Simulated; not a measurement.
## Run report: C3H9B, molecular dynamics (part 3 of 3)

C3H9B; RKS PBE0-D4/def2-SVP.

Geometry of the input (Å):
```
B  -0.3200  0.0071  -0.1162
C  1.0689  0.6262  0.8025
C  -1.5725  0.1381  0.5843
H  0.0378  -0.2262  1.1002
C  0.1227  -0.7078  -1.4410
H  1.9252  -0.0461  0.7975
H  1.2552  1.4316  0.0886
H  0.9519  1.0906  1.7843
H  -1.6789  0.6412  1.5424
H  -2.5005  -0.2914  0.2126
H  0.6415  -0.0198  -2.1177
H  -0.7411  -1.1038  -1.9796
H  0.8100  -1.5398  -1.2577
```

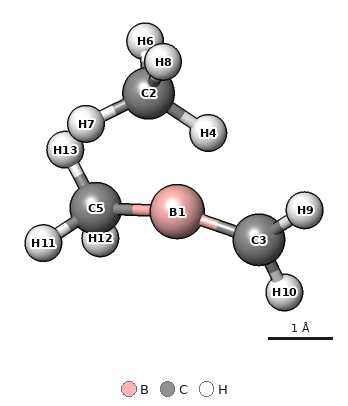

**Figure 1.** The geometry at step 33 of the log (ball-and-stick view, seen at a tilt; atoms are numbered from 1 in the order of the input).

Trajectory as extended XYZ, continued:
```
13
Properties=species:S:1:pos:R:3:forces:R:3 step=25 time_fs=25.0 energy=-3922.91629 temperature=608.0
B    -0.5080    0.0584   -0.1832   -0.2313  -1.0073   0.1474
C     1.1323    0.5519    0.7598    1.9305  -1.0136   0.0835
C    -1.6754    0.1325    0.6490   -0.8250   0.8527   0.9716
H     0.0842    0.1431    1.0771   -0.1985   0.2541   0.0854
C     0.2332   -0.6544   -1.3945    2.2028  -2.5620  -0.2611
H     1.5846   -0.4781    0.8632    0.1749   0.9208   0.3473
H     1.5162    0.8113   -0.2568   -0.4481   0.7064   1.0722
H     1.4622    1.1970    1.6106   -0.4490  -0.0519  -0.6951
H    -1.7963    0.8229    1.5677    0.3877  -1.1581  -1.3424
H    -2.5988   -0.4448    0.4483    0.2472   0.3862  -0.2116
H     0.3683    0.1093   -2.1379    0.0367   0.7963  -0.9944
H    -0.1975   -1.5963   -2.0134    0.7448   2.0098   1.8175
H     1.4489   -0.8623   -1.0871   -3.5726  -0.1334  -1.0203
13
Properties=species:S:1:pos:R:3:forces:R:3 step=26 time_fs=26.0 energy=-3922.89332 temperature=591.8
B    -0.5142    0.0527   -0.1812   -0.4065  -1.0421  -0.4088
C     1.1338    0.5520    0.7642    2.8778  -0.9817  -0.0392
C    -1.6762    0.1371    0.6485   -1.3159   0.0913   0.3147
H     0.1074    0.1553    1.0265   -0.5393   0.0515   0.8552
C     0.2297   -0.6583   -1.3891    2.7293  -0.8983  -1.6893
H     1.6256   -0.4632    0.8819   -0.1099   0.9284   0.2578
H     1.5076    0.7946   -0.2531   -0.3635   0.8295   0.9241
H     1.4874    1.1929    1.6043   -0.6110   0.0950  -0.6134
H    -1.7977    0.7901    1.5564    0.3481  -0.6517  -0.7113
H    -2.6182   -0.4395    0.4359    0.7162   0.6402  -0.1480
H     0.3839    0.1194   -2.1948   -0.3046  -0.3273   0.4095
H    -0.1965   -1.5762   -2.0221    0.7240   1.6865   1.8368
H     1.4695   -0.8191   -1.0961   -3.7448  -0.4213  -0.9881
13
Properties=species:S:1:pos:R:3:forces:R:3 step=27 time_fs=27.0 energy=-3922.92908 temperature=616.7
B    -0.5207    0.0462   -0.1795   -0.5714  -1.0882  -0.9304
C     1.1377    0.5513    0.7686    3.4861  -0.8966  -0.0291
C    -1.6779    0.1417    0.6483   -1.4483  -0.7609  -0.7242
H     0.1254    0.1680    0.9839   -0.8471  -0.1353   1.5099
C     0.2284   -0.6630   -1.3851    2.9946   0.6945  -2.3853
H     1.6656   -0.4396    0.9029   -0.2997   0.7266   0.1687
H     1.4955    0.7858   -0.2407   -0.1717   0.9692   0.5089
H     1.5069    1.1897    1.5921   -0.6978   0.3355  -0.3848
H    -1.7958    0.7510    1.5383    0.2393   0.1137   0.3446
H    -2.6307   -0.4280    0.4221    0.9280   0.7299  -0.1225
H     0.3965    0.1265   -2.2477   -0.5656  -0.9517   1.3691
H    -0.1885   -1.5400   -2.0133    0.4904   0.9544   1.5179
H     1.4543   -0.7799   -1.1146   -3.5371  -0.6910  -0.8429
13
Properties=species:S:1:pos:R:3:forces:R:3 step=28 time_fs=28.0 energy=-3923.01214 temperature=671.9
B    -0.5277    0.0387   -0.1786   -0.6538  -1.1246  -1.3343
C     1.1444    0.5498    0.7730    3.5170  -0.8246   0.1274
C    -1.6809    0.1458    0.6476   -1.2631  -1.4780  -1.8601
H     0.1354    0.1794    0.9559   -0.9196  -0.2206   1.9246
C     0.2294   -0.6672   -1.3830    2.8392   2.3826  -2.2897
H     1.7028   -0.4089    0.9256   -0.3588   0.3405   0.0892
H     1.4818    0.7863   -0.2233    0.0768   1.0966  -0.0886
H     1.5196    1.1897    1.5763   -0.7024   0.6385  -0.0582
H    -1.7915    0.7130    1.5235    0.1066   0.9087   1.5461
H    -2.6343   -0.4096    0.4071    0.8493   0.6520  -0.1431
H     0.4037    0.1244   -2.2876   -0.7318  -1.1476   1.8596
H    -0.1759   -1.4946   -1.9899   -0.0181  -0.2854   0.7714
H     1.4052   -0.7472   -1.1411   -2.7413  -0.9381  -0.5441
13
Properties=species:S:1:pos:R:3:forces:R:3 step=29 time_fs=29.0 energy=-3923.08176 temperature=715.0
B    -0.5352    0.0301   -0.1790   -0.5828  -1.1268  -1.5627
C     1.1539    0.5477    0.7774    2.9528  -0.7416   0.3286
C    -1.6848    0.1487    0.6453   -0.8878  -1.6312  -2.3805
H     0.1365    0.1887    0.9463   -0.6644  -0.1768   2.0446
C     0.2328   -0.6694   -1.3827    1.7207   4.1833  -1.7287
H     1.7365   -0.3750    0.9492   -0.2760  -0.1625   0.0276
H     1.4688    0.7974   -0.2068    0.2846   1.1598  -0.6552
H     1.5257    1.1958    1.5598   -0.6515   0.9297   0.2730
H    -1.7862    0.6837    1.5235    0.0415   1.2829   2.1896
H    -2.6298   -0.3849    0.3907    0.4797   0.4245  -0.2144
H     0.4040    0.1114   -2.3096   -0.8231  -1.0601   1.9869
H    -0.1634   -1.4520   -1.9592   -0.7743  -1.9151  -0.3094
H     1.3298   -0.7236   -1.1729   -0.8193  -1.1663   0.0005
13
Properties=species:S:1:pos:R:3:forces:R:3 step=30 time_fs=30.0 energy=-3923.05147 temperature=693.9
B    -0.5433    0.0206   -0.1807   -0.3361  -1.0779  -1.5816
C     1.1658    0.5450    0.7821    2.0773  -0.5176   0.4254
C    -1.6895    0.1502    0.6411   -0.4294  -1.0134  -1.7423
H     0.1312    0.1963    0.9562   -0.1807  -0.0567   1.8659
C     0.2375   -0.6683   -1.3839   -1.2560   5.3951  -1.4560
H     1.7675   -0.3426    0.9730   -0.0900  -0.6589  -0.0174
H     1.4585    0.8195   -0.1966    0.3496   1.0870  -0.8973
H     1.5255    1.2109    1.5460   -0.5970   1.0910   0.4837
H    -1.7806    0.6666    1.5444    0.0814   0.9809   1.7261
H    -2.6207   -0.3561    0.3723   -0.1271   0.0971  -0.3290
H     0.3963    0.0882   -2.3126   -0.8517  -0.7649   1.8111
H    -0.1584   -1.4277   -1.9314   -1.4083  -3.1766  -1.1295
H     1.2466   -0.7111   -1.2046    2.7678  -1.3851   0.8408
13
Properties=species:S:1:pos:R:3:forces:R:3 step=31 time_fs=31.0 energy=-3923.01646 temperature=690.2
B    -0.5517    0.0101   -0.1839    0.0205  -0.9765  -1.3866
C     1.1794    0.5419    0.7872    1.2664  -0.0483   0.3913
C    -1.6945    0.1510    0.6355    0.0365  -0.0300  -0.3427
H     0.1243    0.2033    0.9840    0.3522   0.0631   1.4277
C     0.2413   -0.6628   -1.3862   -5.1690   4.9757  -1.8487
H     1.7977   -0.3166    0.9966    0.1011  -0.9839  -0.0619
H     1.4516    0.8520   -0.1950    0.2463   0.8286  -0.6550
H     1.5195    1.2364    1.5369   -0.5764   1.0101   0.4798
H    -1.7741    0.6590    1.5819    0.1465   0.3007   0.4999
H    -2.6128   -0.3264    0.3507   -0.7926  -0.2198  -0.4463
H     0.3805    0.0577   -2.2983   -0.8064  -0.2553   1.2965
H    -0.1668   -1.4337   -1.9144   -1.3537  -3.0619  -0.9787
H     1.1900   -0.7119   -1.2283    6.5286  -1.6024   1.6247
13
Properties=species:S:1:pos:R:3:forces:R:3 step=32 time_fs=32.0 energy=-3923.36663 temperature=920.1
B    -0.5601   -0.0013   -0.1883    0.3492  -0.8372  -1.0192
C     1.1940    0.5388    0.7926    0.7340   0.6084   0.3752
C    -1.6995    0.1517    0.6296    0.3262   0.7224   0.9660
H     0.1207    0.2110    1.0255    0.8081   0.1377   0.8257
C     0.2409   -0.6534   -1.3899   -5.5386   2.7800  -1.8027
H     1.8289   -0.3000    1.0197    0.1806  -1.0056  -0.1320
H     1.4470    0.8924   -0.1996    0.0489   0.4123  -0.0660
H     1.5081    1.2715    1.5323   -0.5728   0.6625   0.2741
H    -1.7663    0.6543    1.6241    0.1556  -0.3128  -0.7361
H    -2.6125   -0.2989    0.3249   -1.2032  -0.3710  -0.4818
H     0.3570    0.0247   -2.2716   -0.6591   0.5287   0.3248
H    -0.1882   -1.4691   -1.9068   -0.6562  -1.7136  -0.1075
H     1.1958   -0.7280   -1.2365    6.0273  -1.6116   1.5794
13
Properties=species:S:1:pos:R:3:forces:R:3 step=33 time_fs=33.0 energy=-3923.78618 temperature=1189.8
B    -0.5682   -0.0134   -0.1936    0.5231  -0.6954  -0.5876
C     1.2091    0.5361    0.7983    0.4877   1.2721   0.5295
C    -1.7042    0.1530    0.6245    0.2421   0.9674   1.6774
H     0.1248    0.2200    1.0748    1.1405   0.1617   0.2048
C     0.2360   -0.6417   -1.3952   -2.4402  -0.4095  -0.6559
H     1.8618   -0.2930    1.0415    0.0952  -0.7178  -0.2413
H     1.4429    0.9368   -0.2048   -0.1422  -0.0664   0.5632
H     1.4912    1.3130    1.5303   -0.5286   0.1446  -0.0162
H    -1.7570    0.6465    1.6594    0.1011  -0.6717  -1.5701
H    -2.6237   -0.2748    0.2944   -1.1065  -0.2694  -0.3540
H     0.3271   -0.0032   -2.2417   -0.4085   1.5486  -1.0982
H    -0.2158   -1.5209   -1.9002    0.1235  -0.1289   0.7074
H     1.2593   -0.7596   -1.2295    1.9129  -1.1355   0.8410
13
Properties=species:S:1:pos:R:3:forces:R:3 step=34 time_fs=34.0 energy=-3923.75879 temperature=1188.0
B    -0.5758   -0.0261   -0.1994    0.4892  -0.5794  -0.2070
C     1.2247    0.5345    0.8044    0.4296   1.7936   0.8637
C    -1.7087    0.1550    0.6208   -0.1570   0.7796   1.7168
H     0.1399    0.2305    1.1262    1.3275   0.1446  -0.3071
C     0.2291   -0.6303   -1.4009    0.1684  -3.2455   0.6935
H     1.8956   -0.2928    1.0610   -0.1045  -0.2476  -0.3717
H     1.4374    0.9806   -0.2047   -0.2693  -0.5052   0.9940
H     1.4692    1.3559    1.5282   -0.3975  -0.3862  -0.2559
H    -1.7467    0.6323    1.6795    0.0106  -0.7789  -1.9291
H    -2.6455   -0.2534    0.2606   -0.5587   0.0092  -0.0692
H     0.2934   -0.0162   -2.2224   -0.1496   2.3661  -2.3872
H    -0.2423   -1.5740   -1.8868    0.6648   1.0882   1.1282
H     1.3411   -0.8020   -1.2145   -1.4537  -0.4385   0.1310
13
Properties=species:S:1:pos:R:3:forces:R:3 step=35 time_fs=35.0 energy=-3923.54325 temperature=1051.7
B    -0.5830   -0.0394   -0.2054    0.4256  -0.4336   0.2493
C     1.2406    0.5343    0.8112    0.3752   2.0936   1.2332
C    -1.7133    0.1577    0.6184   -0.5883   0.3591   1.1963
H     0.1676    0.2424    1.1746    1.2588   0.0602  -0.7748
C     0.2225   -0.6216   -1.4061    1.4648  -4.5588   0.9861
H     1.9284   -0.2951    1.0769   -0.3114   0.2353  -0.4841
H     1.4294    1.0195   -0.1951   -0.3206  -0.8315   1.1276
H     1.4434    1.3950    1.5236   -0.1733  -0.7965  -0.3614
H    -1.7362    0.6107    1.6813   -0.0904  -0.6749  -1.8246
H    -2.6727   -0.2318    0.2260    0.1410   0.3015   0.2738
H     0.2582   -0.0067   -2.2259    0.0064   2.2469  -2.4840
H    -0.2624   -1.6166   -1.8627    0.9437   1.8284   1.1943
H     1.4090   -0.8486   -1.1982   -3.1314   0.1701  -0.3316
13
Properties=species:S:1:pos:R:3:forces:R:3 step=36 time_fs=36.0 energy=-3923.44056 temperature=978.3
B    -0.5898   -0.0530   -0.2112    0.2265  -0.2929   0.5780
C     1.2568    0.5358    0.8189    0.3751   2.2053   1.5778
C    -1.7185    0.1607    0.6170   -0.8165  -0.1598   0.2114
H     0.2074    0.2549    1.2155    0.9649  -0.0741  -1.0174
C     0.2169   -0.6165   -1.4105    1.9765  -4.2989   0.0657
H     1.9582   -0.2951    1.0882   -0.4339   0.6050  -0.5451
H     1.4182    1.0504   -0.1746   -0.3061  -1.0028   0.9486
H     1.4160    1.4266    1.5156    0.1174  -1.0111  -0.3072
H    -1.7267    0.5826    1.6655   -0.1815  -0.3818  -1.2327
H    -2.6985   -0.2074    0.1942    0.7172   0.4929   0.5675
H     0.2231    0.0244   -2.2532    0.1086   1.1454  -1.2709
H    -0.2735   -1.6417   -1.8271    1.0137   2.1469   1.0199
H     1.4469   -0.8936   -1.1851   -3.7619   0.6259  -0.5955
13
Properties=species:S:1:pos:R:3:forces:R:3 step=37 time_fs=37.0 energy=-3923.44770 temperature=980.6
B    -0.5964   -0.0669   -0.2164   -0.0252  -0.1498   0.7776
C     1.2733    0.5390    0.8280    0.4585   2.1553   1.8264
C    -1.7242    0.1636    0.6158   -0.7726  -0.7155  -1.1630
H     0.2564    0.2667    1.2467    0.4042  -0.2738  -1.0302
C     0.2130   -0.6148   -1.4149    2.0834  -3.3032  -1.0149
H     1.9839   -0.2893    1.0943   -0.4204   0.7966  -0.5386
H     1.4042    1.0718   -0.1451   -0.2444  -0.9968   0.4780
H     1.3896    1.4485    1.5047    0.4356  -1.0037  -0.1043
H    -1.7189    0.5509    1.6380   -0.2415   0.0714  -0.1447
H    -2.7174   -0.1783    0.1677    1.0349   0.5516   0.7477
H     0.1890    0.0664   -2.2927    0.2413  -0.1717   0.2248
H    -0.2748   -1.6463   -1.7817    0.8964   2.0747   0.6734
H     1.4488   -0.9326   -1.1777   -3.8502   0.9650  -0.7323
13
Properties=species:S:1:pos:R:3:forces:R:3 step=38 time_fs=38.0 energy=-3923.50114 temperature=1017.8
B    -0.6030   -0.0809   -0.2210   -0.2352  -0.0047   0.8578
C     1.2902    0.5440    0.8385    0.6317   1.9824   1.9303
C    -1.7306    0.1659    0.6137   -0.4908  -1.1993  -2.6381
H     0.3094    0.2758    1.2681   -0.3976  -0.5431  -0.8408
C     0.2107   -0.6159   -1.4201    1.9693  -2.0682  -1.5194
H     2.0055   -0.2758    1.0952   -0.2527   0.7874  -0.4646
H     1.3878    1.0836   -0.1110   -0.1612  -0.8206  -0.2182
H     1.3675    1.4607    1.4927    0.7388  -0.7837   0.2141
H    -1.7134    0.5198    1.6090   -0.2532   0.5682   1.2066
H    -2.7264   -0.1439    0.1484    1.0488   0.4900   0.7841
H     0.1573    0.1069   -2.3300    0.3912  -1.1605   1.2824
H    -0.2676   -1.6310   -1.7299    0.5528   1.5464   0.1778
H     1.4138   -0.9623   -1.1773   -3.5420   1.2057  -0.7718
13
Properties=species:S:1:pos:R:3:forces:R:3 step=39 time_fs=39.0 energy=-3923.58467 temperature=1074.4
B    -0.6098   -0.0950   -0.2248   -0.3456   0.1292   0.8211
C     1.3075    0.5506    0.8506    0.7936   1.7637   1.8634
C    -1.7374    0.1672    0.6094   -0.0057  -1.3819  -3.4844
H     0.3585    0.2798    1.2814   -1.2493  -0.8413  -0.5342
C     0.2101   -0.6185   -1.4264    1.5447  -0.4943  -1.4446
H     2.0248   -0.2549    1.0917    0.0588   0.5841  -0.3374
H     1.3699    1.0876   -0.0790   -0.0879  -0.5456  -0.9764
H     1.3524    1.4655    1.4828    0.9843  -0.4019   0.5902
H    -1.7103    0.4942    1.5917   -0.2259   0.8633   2.1351
H    -2.7254   -0.1047    0.1366    0.7407   0.3340   0.6581
H     0.1292    0.1361   -2.3550    0.5215  -1.7443   1.8186
H    -0.2551   -1.6009   -1.6764   -0.0860   0.4556  -0.4338
H     1.3449   -0.9805   -1.1843   -2.6432   1.2795  -0.6759
13
Properties=species:S:1:pos:R:3:forces:R:3 step=40 time_fs=40.0 energy=-3923.65035 temperature=1112.3
B    -0.6169   -0.1089   -0.2279   -0.3384   0.2370   0.6838
C     1.3256    0.5586    0.8642    0.6897   1.6032   1.6229
C    -1.7442    0.1674    0.6023    0.6728  -1.1055  -2.9915
H     0.3956    0.2757    1.2896   -1.7789  -1.0631  -0.2812
C     0.2106   -0.6216   -1.4340    0.2953   1.5769  -1.1690
H     2.0446   -0.2283    1.0849    0.4614   0.2363  -0.1862
H     1.3511    1.0863   -0.0564   -0.0428  -0.3197  -1.5115
H     1.3468    1.4664    1.4785    1.1337   0.0361   0.9366
H    -1.7094    0.4768    1.5947   -0.2012   0.7696   1.9417
H    -2.7173   -0.0624    0.1311    0.1239   0.1226   0.3713
H     0.1062    0.1487   -2.3626    0.6158  -1.9908   1.9454
H    -0.2434   -1.5664   -1.6271   -0.9834  -1.0766  -1.0399
H     1.2507   -0.9865   -1.1978   -0.6478   0.9741  -0.3222
```

Results in brief:

```json
{"quantity": "outcome", "value": "finished"}
{"quantity": "mean temperature over the second half", "value": "837 K"}
{"quantity": "trajectory", "value": "40 steps, 40 fs"}
{"quantity": "ensemble", "value": "nve"}
{"quantity": "temperature in the input", "value": "1500 K"}
{"quantity": "time step", "value": "1.0 fs"}
{"quantity": "potential energy (last step)", "value": "−3923.6504 eV"}
{"quantity": "mean-field energy (last step)", "value": "−3923.4696 eV"}
{"quantity": "dispersion energy (last step)", "value": "−0.1808 eV"}
{"quantity": "SCF solution under orbital rotations (last step)", "value": "stable"}
{"quantity": "largest force (length of the vector) (last step)", "value": "3.259 eV/Å"}
{"quantity": "dipole moment (last step)", "value": "2.06 D"}
{"quantity": "wall time", "value": "48 s (CPU time 3 min)"}
{"quantity": "peak memory", "value": "0.54 GiB"}
```

Remarks:

So short a trajectory is not equilibrated.

Hardware: 4 threads of Arm Neoverse V1. The host was shared, and the program was a development build.
